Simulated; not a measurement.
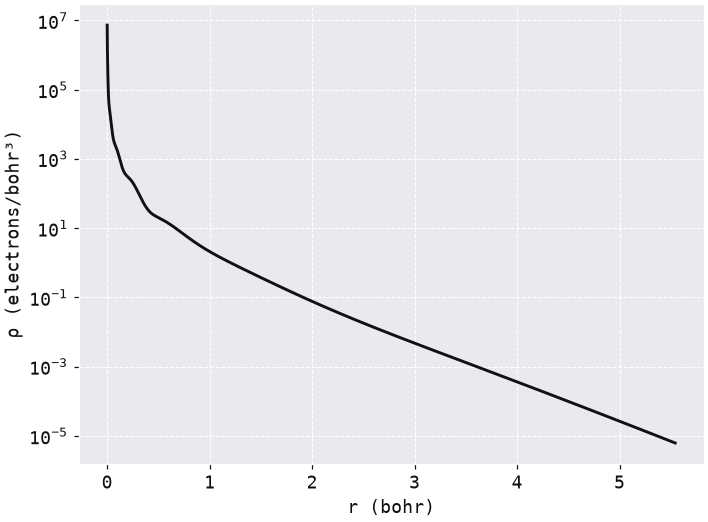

The seaborgium ion Sg³⁺ in the configuration [Rn] 5f14 6d3 (high spin). Level of theory: scalar-relativistic Kohn-Sham, r2SCAN, spin-polarised, spherical densities, finite nucleus. Computed with the in-house radial solver.

The plot shows the electron density ρ(r) on a logarithmic scale.

What does the plot show?

Answer. The density falls from 7.3×10⁶ electrons/bohr³ at the inner end (r = 0.00047 bohr) to 0.001 at r = 3.60 bohr, a common measure of the size of an atom or ion. The highest occupied orbital, 6d up (⟨r⟩ = 1.96 bohr, −30.1 eV), is also the most diffuse and sets the fall-off far out: over the last part drawn ln ρ falls by 2.7 per bohr, against 2√(−2ε) = 3.0 for the pure exponential. The steps in the slope mark the shells; the radial density has its minima at 0.014, 0.060, 0.17 and 0.45 bohr.

The run behind this took 0.44 s of wall time on one thread of Arm Neoverse N1. The host was shared with other jobs.
